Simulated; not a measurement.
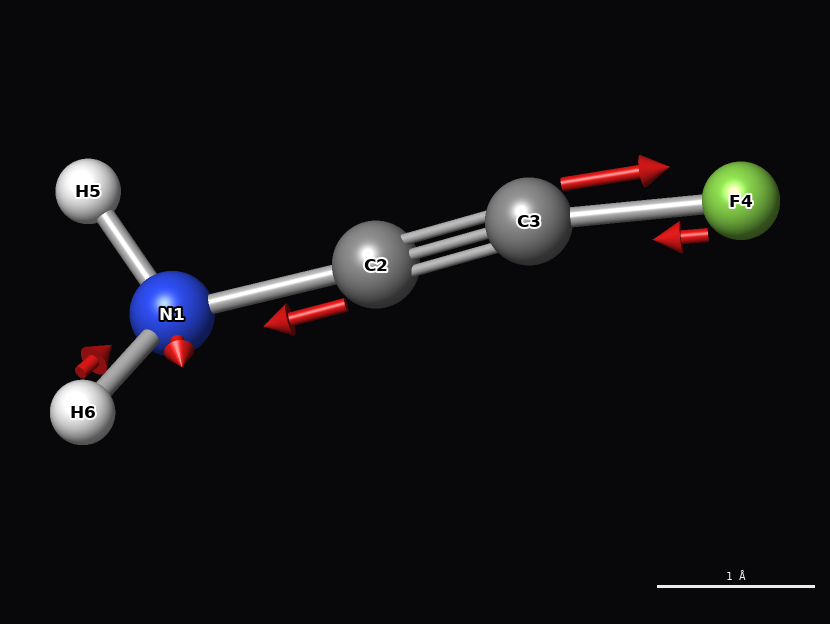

Arrows show the forces on the atoms, 0.1 Å of arrow for 1 eV/Å; forces under a tenth of the largest aren't drawn. Level of theory: r2SCAN0-D4/def2-TZVPP.

Q: On which atom is the force largest, and how large is it?

A: On C3: 7.13 eV/Å.

Q: Along which bond is the force strongest?

A: C2–C3, now 1.173 Å: the forces push its atoms apart, so a first step downhill lengthens it.

List the force components in the frame of the picture (x right, y up, z towards the viewer), in eV/Å.

```
atom     Fx     Fy     Fz
  N1   0.32  −1.75   1.82
  C2  −5.32  −1.40  −1.04
  C3   6.90   1.12   1.41
  F4  −3.57  −0.31  −0.22
  H5  −0.35   0.55  −0.21
  H6   2.01   1.79  −1.75
```

Run time: the r2SCAN0-D4/def2-TZVPP run behind this (6 atoms in its input) took 1.9 s on 4 threads (processor not recorded). The program was a development build.
